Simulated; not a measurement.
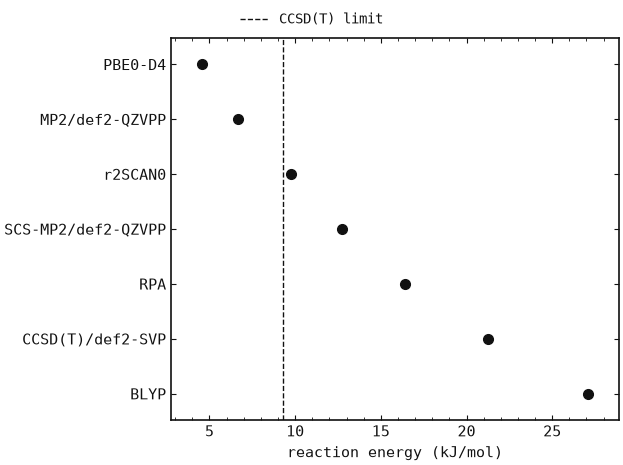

Electronic reaction energy of AlSiH₂SF ([F][Al]1[SiH2][S]1) + HBr (Br) → AlSiH₂SBr ([Br][Al]1[SiH2][S]1) + HF (F) (SMILES in brackets) at several levels (functionals in def2-TZVPP unless a basis is named), isolated molecules at PBE0-D4 triple-zeta geometries, minima by their frequencies, no zero-point or thermal terms. The line is frozen-core CCSD(T) at the basis limit (MP2 extrapolated from triple and quadruple zeta, plus CCSD(T) less MP2 in a smaller set). RPA holds a correlation term that converges slowly with the basis, so part of the distance to the limit is basis error. No dispersion term is added to r2SCAN0 and BLYP. The distance of MP2/def2-QZVPP, SCS-MP2/def2-QZVPP and CCSD(T)/def2-SVP to the limit includes basis error.

Q: What range do the values span, the line included?

A: From 4.6 kJ/mol (PBE0-D4) to 27.1 kJ/mol (BLYP).

Q: Give the values.

A:
```
             level  kJ/mol  less CCSD(T) limit
           PBE0-D4     4.6                −4.7
    MP2/def2-QZVPP     6.7                −2.7
           r2SCAN0     9.7                 0.4
SCS-MP2/def2-QZVPP    12.7                 3.4
               RPA    16.4                 7.1
  CCSD(T)/def2-SVP    21.3                12.0
              BLYP    27.1                17.8
     CCSD(T) limit     9.3                 0.0
```

Known limits of this run: no scalar relativity up to krypton; outer-core shells are correlated without core-valence functions, which makes the correlated values less sure.
